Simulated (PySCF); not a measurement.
**C5H4AlBr: density, localisation and related maps**

```yaml
atoms:
  - { symbol: C, position_ang: [3.8433, 0.0762, 1.4719] }
  - { symbol: C, position_ang: [2.9232, 0.1134, 0.6853] }
  - { symbol: Al, position_ang: [1.5103, 0.1728, -0.6394] }
  - { symbol: Br, position_ang: [2.2007, 0.5428, -2.7637] }
  - { symbol: C, position_ang: [-0.3833, -0.0502, -0.3710] }
  - { symbol: C, position_ang: [-1.5841, -0.2000, -0.2579] }
  - { symbol: C, position_ang: [-3.0092, -0.3793, -0.1083] }
  - { symbol: H, position_ang: [4.6350, 0.0429, 2.1684] }
  - { symbol: H, position_ang: [-3.2263, -0.8720, 0.8397] }
  - { symbol: H, position_ang: [-3.3933, -0.9925, -0.9234] }
  - { symbol: H, position_ang: [-3.5108, 0.5884, -0.1275] }
```

Geometry: GFN2-xTB.

All numbers below come from wB97X-D/def2-SVPD, SCF density, gas phase in PySCF.

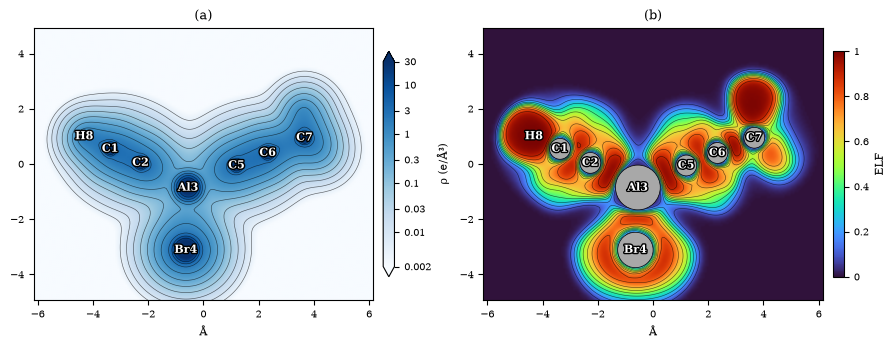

Figure 1. (a) electron density; (b) ELF on the plane of atoms Br4, Al3 and C5. Grey discs cover the atomic cores in the ELF map.

Q: Read the bonding off the picture.

A: The section cuts through C, Al, Br and H sites. C–C (1.21 Å): ρ is about 2.7 e/Å³ halfway; the ELF peaks at about 0.85 between the atoms; a multiple bond. C–Al (1.93 Å): the density is about 0.72 e/Å³ at the midpoint; the ELF peaks at about 0.95 between the atoms; a polar covalent bond. Al–Br (2.26 Å): ρ is about 0.65 e/Å³ halfway; the ELF peaks at about 0.85 in the valence shell of Br, 1.1 Å from its nucleus, and is about 0.85 at the midpoint. C–H (1.05 Å): the density is about 2.1 e/Å³ at the midpoint; the ELF climbs to about 1 towards the hydrogen, as it does in any bond to H; an ordinary covalent bond to hydrogen. The ELF also peaks beside Br4, away from the bonds: lone-pair regions.

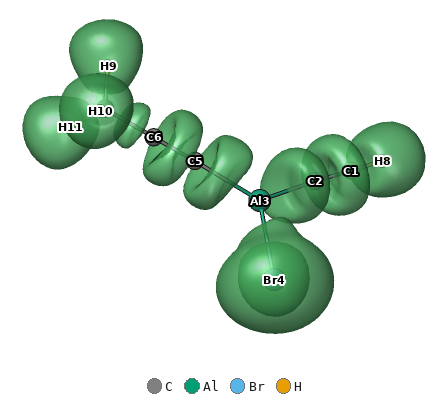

Figure 2. Isosurface of the electron localisation function at 0.75 (green), seen at a tilt. Only the valence region is drawn (cores and ρ < 0.01 e/Å³ removed).

Q: Describe the localisation domains.

A: At this value the surface marks out three regions between bonded C–C atoms (shared pairs), four regions around hydrogen nuclei, two lobes of the valence shell of C pointing towards Al (polar bonds) and one region on Br in which the atom's valence shell and bonds are merged.

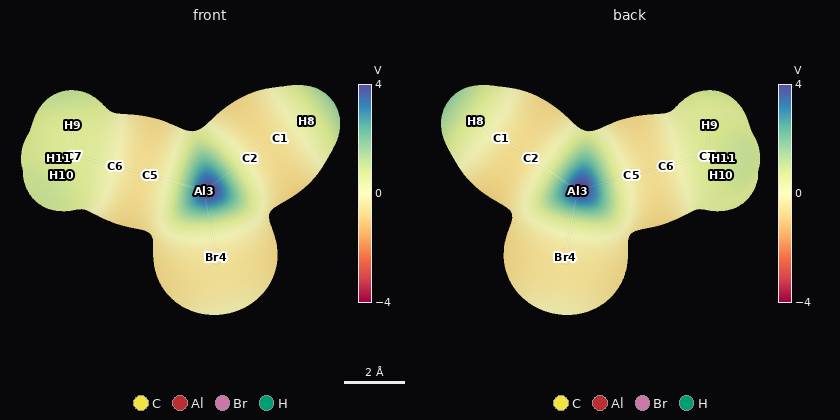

Figure 3. The electrostatic potential painted on the density surface at 0.002 e/bohr³, seen from the front and from behind; red is negative and blue positive.

Q: Which sites attract a positive test charge, and which a negative one?

A: A positive charge is drawn to the negative regions and a negative charge to the positive ones. The most negative region (about −0.8 V, or −18 kcal/mol for a unit charge) lies over C1, C2 and C5, the most positive (about +3.8 V, or +88 kcal/mol for a unit charge) over Al3.

Q: How polar is the molecule by this calculation?

A: Its dipole moment is 2.75 D.

The TDDFT wB97X-D/def2-SVPD run behind this (11 atoms in its input) needed 81 s (wall time) on one thread of Arm Neoverse N1, with a peak memory of 0.9 GiB. The host was shared with other jobs.
